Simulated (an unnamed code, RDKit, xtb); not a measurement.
# C4H8ClNO: which of the isomers drawn lies lowest?, part 2 of 2

Which of a sample of isomers of C4H8ClNO is the most stable in the gas at 298.15 K, and what are its properties? The sample is small against all isomers, and the most stable one of this formula need not be in it.

xtb, the unnamed code and PySCF; isolated molecules. The steps go on from the part before.

### 10 c173a at MP2/def2-TZVPP

File input.yaml:

```yaml
crystal:
  periodic: [false, false, false]
  atoms:
    - {symbol: C, position_ang: [0.858470, -0.993076, 0.861814]}
    - {symbol: C, position_ang: [0.257513, 0.326755, 1.358006]}
    - {symbol: C, position_ang: [1.039064, 1.543469, 0.867106]}
    - {symbol: C, position_ang: [0.958226, 1.767427, -0.636322]}
    - {symbol: Cl, position_ang: [-0.745771, 2.050091, -1.196760]}
    - {symbol: N, position_ang: [0.052612, -2.087029, 1.023892]}
    - {symbol: O, position_ang: [1.985165, -1.071021, 0.376077]}
    - {symbol: H, position_ang: [0.399703, -2.994613, 0.712883]}
    - {symbol: H, position_ang: [-0.899582, -2.016019, 1.378060]}
    - {symbol: H, position_ang: [0.251784, 0.299827, 2.469172]}
    - {symbol: H, position_ang: [-0.804083, 0.404030, 1.039198]}
    - {symbol: H, position_ang: [2.113386, 1.398852, 1.109722]}
    - {symbol: H, position_ang: [0.690700, 2.452515, 1.398542]}
    - {symbol: H, position_ang: [1.336236, 0.886163, -1.187616]}
    - {symbol: H, position_ang: [1.537481, 2.658713, -0.943031]}
basis:
  gaussian:
    orbitals: def2-TZVPP
correlation:
  method: mp2
  frozen_orbitals: {"N": 1, Cl: 5, H: 0, C: 1, O: 1}
```

Started as:

```bash
$ dft run input.yaml --threads 4 --pin off --max-ram 7830MiB --events-out events.jsonl --progress --plain --runs-dir runs
```

The log of the run:

```text
Warning: RAYON_NUM_THREADS=4 ignored (pool sized by the plan → 4); use --threads N
Functional definition: HF
  name "HF"
  exchange = exact_x
  correlation = 0
2031 factors; integrals over basis functions are off by at most 1.1e-3 eV
mean field evaluation 1: about -20269.3453 eV, gradient 4.8e1 eV
mean field evaluation 2: about -20269.6985 eV, gradient 4.8e1 eV
mean field evaluation 4: about -20274.8753 eV, gradient 6.5e0 eV
mean field evaluation 8: about -20274.9987 eV, gradient 5.1e-1 eV
mean field evaluation 16: about -20275.0005 eV, gradient 2.9e-6 eV
mean field -20275.00050034 eV, -745.0925254987 hartree, gradient 2.9e-6 eV, S^2 0.000000; 0 other end points of the search recorded, 0 dependent functions left out
11 core orbitals not correlated: weight in the atoms' cores, before any rotation towards them, 1.000 or more for the frozen orbitals, at most 0.000 for the correlated occupied ones
reference -20275.00050034 eV, -745.0925254987 hartree; 21, 21 occupied and 308, 308 virtual orbitals, 2031 factors
second order -35.51506765 eV of doubles, -0.00000000 eV of singles
Total energy: -20310.51556799 eV, -746.3976801618 hartree
```

Run time: 9.9 s. Hardware: 4 threads of Arm Neoverse V1, shared host; peak memory 1.2 GiB.

### 11 c642d at CCSD(T)/def2-SVP

File input.yaml:

```yaml
basis:
  gaussian:
    orbitals: def2-SVP
crystal:
  periodic: [false, false, false]
  atoms:
    - {symbol: C, position_ang: [-1.325261, -0.520943, 1.909411]}
    - {symbol: C, position_ang: [0.018161, -0.198620, 1.245438]}
    - {symbol: C, position_ang: [0.225805, 1.319984, 1.228894]}
    - {symbol: C, position_ang: [0.088385, -0.879065, -0.147131]}
    - {symbol: Cl, position_ang: [1.957026, 1.838507, 1.008791]}
    - {symbol: N, position_ang: [1.093531, -0.452444, -0.965511]}
    - {symbol: O, position_ang: [-0.704830, -1.758132, -0.473410]}
    - {symbol: H, position_ang: [-1.327788, -0.213271, 2.973557]}
    - {symbol: H, position_ang: [-1.524965, -1.605381, 1.838399]}
    - {symbol: H, position_ang: [-2.159585, -0.006097, 1.390728]}
    - {symbol: H, position_ang: [0.837296, -0.639753, 1.857288]}
    - {symbol: H, position_ang: [-0.079838, 1.760017, 2.196720]}
    - {symbol: H, position_ang: [-0.354175, 1.807340, 0.420644]}
    - {symbol: H, position_ang: [1.180359, -0.897047, -1.879832]}
    - {symbol: H, position_ang: [1.763169, 0.264303, -0.673741]}
magnetization:
  spin_polarized: false
  initial_magnetization: 0
correlation:
  method: ccsd_t
  frozen_orbitals: {"N": 1, Cl: 5, H: 0, C: 1, O: 1}
```

Started as:

```bash
$ dft run input.yaml --threads 4 --pin off --max-ram 7830MiB --events-out events.jsonl --progress --plain --runs-dir runs
```

The log of the run, shortened:

```text
Warning: RAYON_NUM_THREADS=4 ignored (pool sized by the plan → 4); use --threads N
[... 2 set-up lines as earlier in the session ...]
[...]
1434 factors; integrals over basis functions are off by at most 1.2e-3 eV
[...]
mean field -20261.65619651 eV, -744.6021313778 hartree, gradient 8.7e-6 eV, S^2 0.000000; 0 other end points of the search recorded, 0 dependent functions left out
11 core orbitals not correlated: weight in the atoms' cores, before any rotation towards them, 1.000 or more for the frozen orbitals, at most 0.000 for the correlated occupied ones
reference -20261.65619651 eV, -744.6021313778 hartree; 21, 21 occupied and 110, 110 virtual orbitals, 1434 factors
second order -28.37364944 eV of doubles, -0.00000000 eV of singles
cycle   1  -29.11757832 eV  change   -7.4e-1 eV  update   1.3e-1
[...]
cycle   9  -30.03460758 eV  change   -1.1e-5 eV  update   2.8e-5
perturbative correction -0.95764978 eV, -0.0351929804 hartree
Total energy: -20292.64845387 eV, -745.7410758287 hartree
```

It took 31 s on 4 threads of Arm Neoverse V1, shared host; peak memory 1.2 GiB.

### 12 The ranking

Energies in kcal/mol from c173a; G adds the thermal terms to the CCSD(T)/def2-SVP + MP2/def2-TZVPP - MP2/def2-SVP energy. The columns left of the relaxed level are at the tight-binding geometries.

| label | SMILES | spin | GFN2-xTB | HF/STO-3G | r2SCAN-D4/def2-SVP | PBE-D3(BJ)/def2-SVP | HF/def2-SVP | MP2/def2-SVP | CCSD(T)/def2-SVP + MP2/def2-TZVPP - MP2/def2-SVP | G | share at equilibrium | T1 |
| --- | --- | --- | --- | --- | --- | --- | --- | --- | --- | --- | --- | --- |
| c173a | NC(=O)CCCCl | singlet | 0.0 | 0.0 | 0.0 | 0.0 | 0.0 | 0.0 | 0.0 | 0.0 | 90.9 % | 0.013 |
| c642d | C[C@H](CCl)C(N)=O | singlet | -0.1 | 1.3 | 0.8 | 0.4 | 3.6 | 0.6 | 1.4 | 1.4 | 9.1 % | 0.013 |
| c744a | CNC(=O)CCCl | singlet | -0.2 | 0.9 | 6.3 | 5.9 | 5.7 | 6.9 | 7.2 | 6.2 | < 0.1 % | 0.013 |

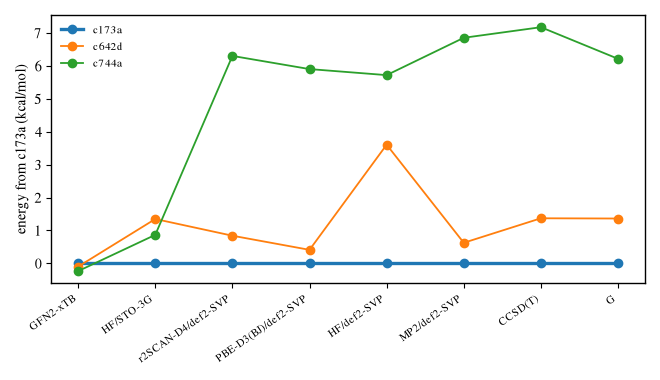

The finalists at each level, measured from c173a.

Lowest found: c173a, `NC(=O)CCCCl`, a singlet. Bond lengths: C1–C2 1.533 Å, C2–C3 1.527 Å, C3–C4 1.522 Å, C4–Cl5 1.816 Å, C1–N6 1.368 Å, C1–O7 1.229 Å, N6–H8 1.020 Å, N6–H9 1.018 Å, C2–H10 1.112 Å, C2–H11 1.111 Å, C3–H12 1.111 Å, C3–H13 1.109 Å, C4–H14 1.106 Å, C4–H15 1.106 Å. Some angles: C1–C2–C3 112.4°, C2–C1–N6 114.8°, C2–C1–O7 122.8°, N6–C1–O7 122.4°, C2–C3–C4 114.1°, C3–C4–Cl5 112.2°, C1–C2–H10 107.7°, C1–C2–H11 110.0°, C3–C2–H10 110.1°, C3–C2–H11 110.0°.

```xyz
15

C     0.8585   -0.9931    0.8618
C     0.2575    0.3268    1.3580
C     1.0391    1.5435    0.8671
C     0.9582    1.7674   -0.6363
Cl   -0.7458    2.0501   -1.1968
N     0.0526   -2.0870    1.0239
O     1.9852   -1.0710    0.3761
H     0.3997   -2.9946    0.7129
H    -0.8996   -2.0160    1.3781
H     0.2518    0.2998    2.4692
H    -0.8041    0.4040    1.0392
H     2.1134    1.3989    1.1097
H     0.6907    2.4525    1.3985
H     1.3362    0.8862   -1.1876
H     1.5375    2.6587   -0.9430
```

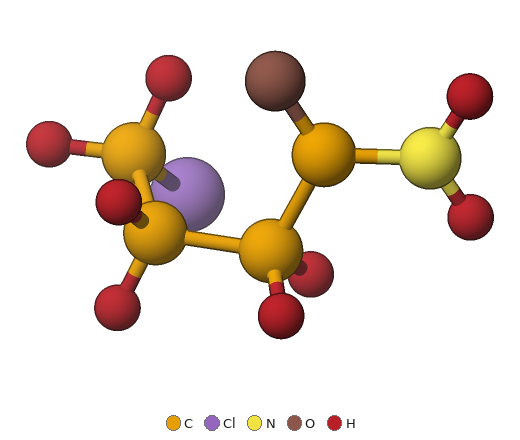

The lowest structure found, seen from a chosen angle (carbon amber, chlorine purple, nitrogen yellow, oxygen brown, hydrogen red).

### 13 Outcome

What follows sums up all 2 parts.

| quantity | value |
| --- | --- |
| lowest structure found | NC(=O)CCCCl, singlet |
| next finalist | C[C@H](CCl)C(N)=O, singlet, 1.4 kcal/mol higher in G |
| share at equilibrium, among the finalists | 90.9 % |
| funnel | 15 starts, 12 minima at GFN2-xTB, 8 screening runs, 3 relaxed, 3 ranked |

In words: `NC(=O)CCCCl` comes out lowest. Its margin of 1.4 kcal/mol is inside the likely error of CCSD(T)/def2-SVP + MP2/def2-TZVPP - MP2/def2-SVP with harmonic terms (about 1.5 kcal/mol), so the order of the first two is not settled. HF/STO-3G, r2SCAN-D4/def2-SVP, PBE-D3(BJ)/def2-SVP, HF/def2-SVP and MP2/def2-SVP already put its bonding pattern lowest among the structures in one piece; GFN2-xTB favours the singlet CNC(=O)CCCl (c744b, not a finalist). 3 minima inside the window were never screened. The search is not exhaustive (a finite list of starts, one conformer a finalist), so a lower isomer can't be ruled out. Only 4 drawn patterns were tried, so whole families of isomers are missing, and the result ranks this sample alone. The lowest isomer need not be the one that is made and kept in a bottle, which depends on barriers.
